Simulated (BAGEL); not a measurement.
**C5H12O (3-methyl-1-butanol) at RI-MP2/6-31G(d) (density fitting with cc-pvqz-jkfit, spherical functions)**

What is the energy change on altering one bond length of C5H12O (3-methyl-1-butanol) at RI-MP2/6-31G* (density fitting with cc-pvqz-jkfit, spherical functions)? 

Program for the calculation: BAGEL 1.2.2.

3 further runs of the same task are left out: 3 that didn't finish. Runs told in other sessions of the task aren't counted.

## 1. The structure to begin with

C5H12O: 18 atoms, total charge 0, spin state singlet. As SMILES, `CC(C)CCO`. The shape is that of a PBE0-D4/def2-TZVP optimisation. This is one conformer, not always the lowest.

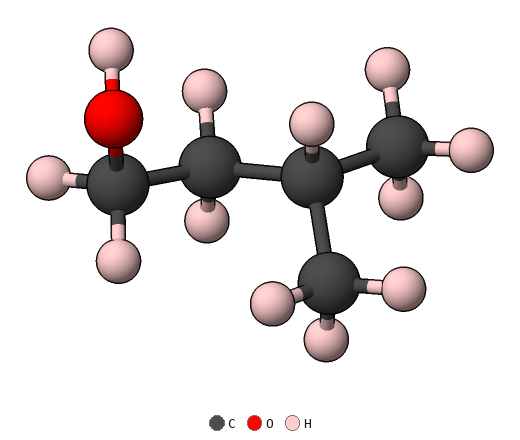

Viewed from a chosen angle; carbon dark grey, oxygen red, hydrogen pink.

## 2. The energy at RI-MP2/6-31G(d) (density fitting with cc-pvqz-jkfit, spherical functions)

input.json reads:

```json
{ "bagel": [

{
  "title": "molecule",
  "basis": "6-31gs.json",
  "df_basis": "cc-pvqz-jkfit",
  "angstrom": true,
  "geometry": [
    { "atom": "C", "xyz": [    0.665220,   -0.849030,    1.713110 ] },
    { "atom": "C", "xyz": [   -0.159960,   -0.211150,    0.605360 ] },
    { "atom": "C", "xyz": [   -1.164260,   -1.205570,    0.041340 ] },
    { "atom": "C", "xyz": [    0.757040,    0.354030,   -0.476100 ] },
    { "atom": "C", "xyz": [    0.059340,    1.144540,   -1.566740 ] },
    { "atom": "O", "xyz": [   -0.688330,    2.238480,   -1.073170 ] },
    { "atom": "H", "xyz": [    0.027370,   -1.221630,    2.518620 ] },
    { "atom": "H", "xyz": [    1.243040,   -1.696480,    1.329490 ] },
    { "atom": "H", "xyz": [    1.371520,   -0.135960,    2.147090 ] },
    { "atom": "H", "xyz": [   -0.720750,    0.628070,    1.032860 ] },
    { "atom": "H", "xyz": [   -1.830010,   -0.744920,   -0.691010 ] },
    { "atom": "H", "xyz": [   -0.651870,   -2.042320,   -0.445600 ] },
    { "atom": "H", "xyz": [   -1.789310,   -1.618890,    0.836790 ] },
    { "atom": "H", "xyz": [    1.315110,   -0.465990,   -0.947290 ] },
    { "atom": "H", "xyz": [    1.511280,    0.998100,   -0.003580 ] },
    { "atom": "H", "xyz": [    0.799640,    1.480310,   -2.306060 ] },
    { "atom": "H", "xyz": [   -0.658860,    0.517500,   -2.099790 ] },
    { "atom": "H", "xyz": [   -0.086200,    2.830890,   -0.615330 ] }
  ]
},
{ "title": "hf", "charge": 0 },
{ "title": "mp2", "charge": 0, "ncore": 6 }

]}
```

The basis set 6-31G* is read from a file made from the Basis Set Exchange's data (not shown).

On the command line:

```
$ BAGEL_NUM_THREADS=1 BAGEL input.json > input.out
```

The log of the run:

```text
* using 1 threads per process

  ===============================================================
  ===============================================================

  *** Geometry ***

  { "atom" : "C", "xyz" : [      1.257084,     -1.604434,      3.237309 ] },
  { "atom" : "C", "xyz" : [     -0.302281,     -0.399016,      1.143965 ] },
  { "atom" : "C", "xyz" : [     -2.200133,     -2.278197,      0.078121 ] },
  { "atom" : "C", "xyz" : [      1.430598,      0.669020,     -0.899699 ] },
  { "atom" : "C", "xyz" : [      0.112136,      2.162867,     -2.960710 ] },
  { "atom" : "O", "xyz" : [     -1.300755,      4.230114,     -2.027997 ] },
  { "atom" : "H", "xyz" : [      0.051722,     -2.308546,      4.759502 ] },
  { "atom" : "H", "xyz" : [      2.349005,     -3.205883,      2.512372 ] },
  { "atom" : "H", "xyz" : [      2.591797,     -0.256927,      4.057412 ] },
  { "atom" : "H", "xyz" : [     -1.362020,      1.186880,      1.951823 ] },
  { "atom" : "H", "xyz" : [     -3.458218,     -1.407695,     -1.305820 ] },
  { "atom" : "H", "xyz" : [     -1.231856,     -3.859425,     -0.842062 ] },
  { "atom" : "H", "xyz" : [     -3.381306,     -3.059259,      1.581304 ] },
  { "atom" : "H", "xyz" : [      2.485198,     -0.880593,     -1.790119 ] },
  { "atom" : "H", "xyz" : [      2.855905,      1.886136,     -0.006765 ] },
  { "atom" : "H", "xyz" : [      1.511101,      2.797380,     -4.357822 ] },
  { "atom" : "H", "xyz" : [     -1.245065,      0.977933,     -3.968028 ] },
  { "atom" : "H", "xyz" : [     -0.162894,      5.349607,     -1.162805 ] },

  Number of auxiliary basis functions:     1248

  Since a DF basis is specified, we compute 2- and 3-index integrals:
    o Being stored without compression. Storage requirement is 0.116 GB

  Number of basis functions:      108
  Number of electrons      :       50

    * METHOD: MOLECULE                             2.65

  *** RHF ***

  === Nuclear Repulsion ===
   259.4406908512

      * DIIS with orbital gradients will be used.

  === RHF iteration (6-31gs.json) ===
      0       -270.93910880          0.01600468           0.46
      1       -271.12616172          0.00746014           0.45
      2       -271.17270831          0.00184753           0.44
      3       -271.17574114          0.00035702           0.43
      4       -271.17586007          0.00006566           0.44
      5       -271.17586561          0.00001672           0.44
      6       -271.17586600          0.00000707           0.46
      7       -271.17586606          0.00000137           0.45
      8       -271.17586607          0.00000038           0.45
      9       -271.17586607          0.00000014           0.43
     10       -271.17586607          0.00000004           0.44
     11       -271.17586607          0.00000001           0.43
     12       -271.17586607          0.00000000           0.43
    * SCF iteration converged.

    * Permanent dipole moment:
           (   -0.653566,     0.072691,    -0.126153) a.u.

    * METHOD: HF                                   6.60

  *** RHF ***

  === Nuclear Repulsion ===
   259.4406908512

      * DIIS with orbital gradients will be used.

  === RHF iteration (6-31gs.json) ===
      0       -271.17586607          0.00000000           0.43
    * SCF iteration converged.

    * Permanent dipole moment:
           (   -0.653566,     0.072691,    -0.126153) a.u.

  === DF-MP2 calculation ===

    * freezing 6 orbitals
    * 3-index integral transformation done
    * assembly done

      MP2 correlation energy:   -0.8308322780      0.41

      MP2 total energy:       -272.0066983452

    * METHOD: MP2                                  1.33

  ===============================================================
```

Wall time 11 s (1 thread of Arm Neoverse V1, shared host); peak memory 0.37 GiB.

## 3. The distorted shape at the same level

input.json reads:

```json
{ "bagel" : [

{
  "title" : "molecule",
  "basis" : "6-31gs.json",
  "df_basis" : "cc-pvqz-jkfit",
  "angstrom" : true,
  "geometry" : [
    { "atom" : "C", "xyz" : [       0.977725,      -0.642383,       1.315410 ] },
    { "atom" : "C", "xyz" : [       0.152545,      -0.004503,       0.207660 ] },
    { "atom" : "C", "xyz" : [      -0.851755,      -0.998923,      -0.356360 ] },
    { "atom" : "C", "xyz" : [       1.069545,       0.560677,      -0.873800 ] },
    { "atom" : "C", "xyz" : [       0.371845,       1.351187,      -1.964440 ] },
    { "atom" : "O", "xyz" : [      -0.375825,       2.445127,      -1.470870 ] },
    { "atom" : "H", "xyz" : [       0.339875,      -1.014983,       2.120920 ] },
    { "atom" : "H", "xyz" : [       1.555545,      -1.489833,       0.931790 ] },
    { "atom" : "H", "xyz" : [       1.684025,       0.070687,       1.749390 ] },
    { "atom" : "H", "xyz" : [      -0.408245,       0.834717,       0.635160 ] },
    { "atom" : "H", "xyz" : [      -1.517505,      -0.538273,      -1.088710 ] },
    { "atom" : "H", "xyz" : [      -0.339365,      -1.835673,      -0.843300 ] },
    { "atom" : "H", "xyz" : [      -1.789310,      -1.618890,       0.836790 ] },
    { "atom" : "H", "xyz" : [       1.627615,      -0.259343,      -1.344990 ] },
    { "atom" : "H", "xyz" : [       1.823785,       1.204747,      -0.401280 ] },
    { "atom" : "H", "xyz" : [       1.112145,       1.686957,      -2.703760 ] },
    { "atom" : "H", "xyz" : [      -0.346355,       0.724147,      -2.497490 ] },
    { "atom" : "H", "xyz" : [       0.226305,       3.037537,      -1.013030 ] }
  ]
},

{ "title" : "hf" },

{ "title" : "mp2", "ncore" : 6 }

]}
```

The basis set 6-31G* is read from a file made from the Basis Set Exchange's data (not shown).

On the command line:

```
$ BAGEL_NUM_THREADS=1 BAGEL input.json > input.out
```

The log of the run:

```text
* using 1 threads per process

  ===============================================================
  ===============================================================

  *** Geometry ***

  { "atom" : "C", "xyz" : [      1.847632,     -1.213928,      2.485765 ] },
  { "atom" : "C", "xyz" : [      0.288268,     -0.008509,      0.392421 ] },
  { "atom" : "C", "xyz" : [     -1.609584,     -1.887691,     -0.673423 ] },
  { "atom" : "C", "xyz" : [      2.021147,      1.059526,     -1.651243 ] },
  { "atom" : "C", "xyz" : [      0.702685,      2.553373,     -3.712254 ] },
  { "atom" : "O", "xyz" : [     -0.710206,      4.620620,     -2.779541 ] },
  { "atom" : "H", "xyz" : [      0.642271,     -1.918040,      4.007958 ] },
  { "atom" : "H", "xyz" : [      2.939554,     -2.815376,      1.760828 ] },
  { "atom" : "H", "xyz" : [      3.182346,      0.133579,      3.305868 ] },
  { "atom" : "H", "xyz" : [     -0.771471,      1.577387,      1.200278 ] },
  { "atom" : "H", "xyz" : [     -2.867669,     -1.017189,     -2.057364 ] },
  { "atom" : "H", "xyz" : [     -0.641307,     -3.468919,     -1.593606 ] },
  { "atom" : "H", "xyz" : [     -3.381306,     -3.059259,      1.581304 ] },
  { "atom" : "H", "xyz" : [      3.075747,     -0.490087,     -2.541663 ] },
  { "atom" : "H", "xyz" : [      3.446454,      2.276642,     -0.758309 ] },
  { "atom" : "H", "xyz" : [      2.101649,      3.187887,     -5.109366 ] },
  { "atom" : "H", "xyz" : [     -0.654516,      1.368440,     -4.719572 ] },
  { "atom" : "H", "xyz" : [      0.427654,      5.740113,     -1.914349 ] },

  Number of auxiliary basis functions:     1248

  Since a DF basis is specified, we compute 2- and 3-index integrals:
    o Being stored without compression. Storage requirement is 0.116 GB

  Number of basis functions:      108
  Number of electrons      :       50

    * METHOD: MOLECULE                             2.74

  *** RHF ***

  === Nuclear Repulsion ===
   257.5981483905

      * DIIS with orbital gradients will be used.

  === RHF iteration (6-31gs.json) ===
      0       -270.85181283          0.01599218           0.44
      1       -271.03918958          0.00765764           0.44
      2       -271.08879597          0.00184675           0.42
      3       -271.09200443          0.00032916           0.43
      4       -271.09211422          0.00007842           0.44
      5       -271.09212367          0.00002171           0.44
      6       -271.09212450          0.00000994           0.43
      7       -271.09212464          0.00000179           0.44
      8       -271.09212465          0.00000043           0.45
      9       -271.09212465          0.00000017           0.44
     10       -271.09212465          0.00000005           0.44
     11       -271.09212465          0.00000002           0.43
     12       -271.09212465          0.00000001           0.45
    * SCF iteration converged.

    * Permanent dipole moment:
           (   -0.894388,    -0.107204,     0.104038) a.u.

    * METHOD: HF                                   6.54

  *** RHF ***

  === Nuclear Repulsion ===
   257.5981483905

      * DIIS with orbital gradients will be used.

  === RHF iteration (6-31gs.json) ===
      0       -271.09212465          0.00000000           0.44
    * SCF iteration converged.

    * Permanent dipole moment:
           (   -0.894388,    -0.107205,     0.104038) a.u.

  === DF-MP2 calculation ===

    * freezing 6 orbitals
    * 3-index integral transformation done
    * assembly done

      MP2 correlation energy:   -0.8380247756      0.41

      MP2 total energy:       -271.9301494211

    * METHOD: MP2                                  1.33

  ===============================================================
```

Wall time 11 s (1 thread of Arm Neoverse V1, shared host); peak memory 0.37 GiB.

## 4. Outcome

At RI-MP2/6-31G* (density fitting with cc-pvqz-jkfit, spherical functions), 6 core orbitals frozen:

| quantity | value |
| --- | --- |
| first shape: total energy | -272.00670 Eh |
| first shape: correlation energy (6 core orbitals frozen) | -830.8 mEh |
| distorted shape: total energy | -271.93015 Eh |
| distorted shape: correlation energy (6 core orbitals frozen) | -838.0 mEh |
| energy change with the C3–H13 bond stretched from 1.093 to 1.639 Å | 2.083 eV |

In words: One bond (distorted shape) is far stretched, which a spin-restricted single reference describes badly; perturbation theory on it can break down and give far too much correlation. With the C3–H13 bond stretched from 1.093 to 1.639 Å the energy rises by 2.08 eV (201 kJ/mol). The first shape isn't relaxed at this level, so the change isn't measured from a minimum. A restricted reference can't describe the breaking bond well at this length.
